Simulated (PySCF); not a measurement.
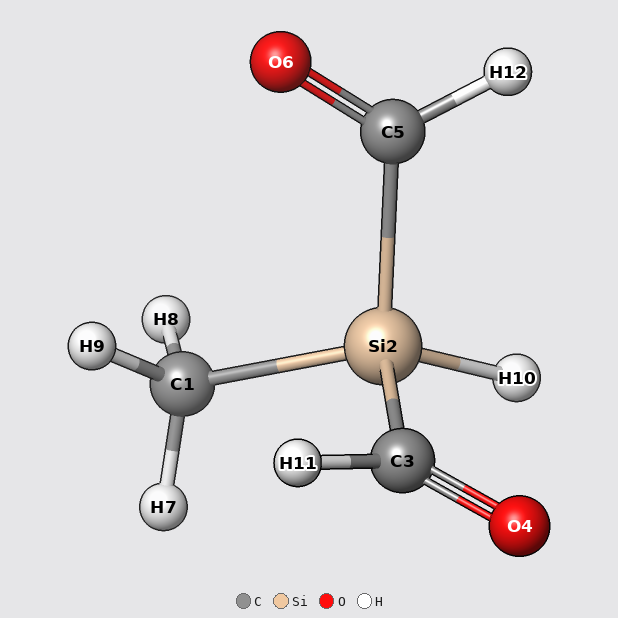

The computed structure is the end point of a GFN2-xTB optimisation. No frequency run is at hand to confirm it as a minimum. Properties computed with B3LYP/pcJ-1 indirect spin-spin coupling, non-relativistic, gas phase (PySCF 2.14.0). Isotopes: 13C, 1H, 17O, 29Si.

Give the spin–spin coupling constants of these pairs, with the number of bonds between them: C1/Si2, Si2/H10, Si2/C5, Si2/C3, Si2/O6, Si2/H11, Si2/H9, Si2/H7, Si2/H12, Si2/O4, Si2/H8.

```
    pair  bonds apart  J (Hz)
 C1, Si2            1   −50.4
Si2, H10            1  −229.8
 Si2, C5            1   −55.3
 Si2, C3            1   −58.4
 Si2, O6            2     4.9
Si2, H11            2   −51.9
 Si2, H9            2     6.5
 Si2, H7            2     4.1
Si2, H12            2   −49.5
 Si2, O4            2     4.7
 Si2, H8            2     5.5
```

The geometry is semi-empirical. Around Si such bond lengths and angles can be off by a tenth of an ångström or more and by several degrees, and values that hang on the shape move with them.

Time and hardware: the B3LYP/pcJ-1 indirect spin-spin coupling run behind this (12 atoms in its input) took 63 s on one thread of Arm Neoverse N1, with a peak memory of 0.93 GiB. The host was shared, so the time is rough.
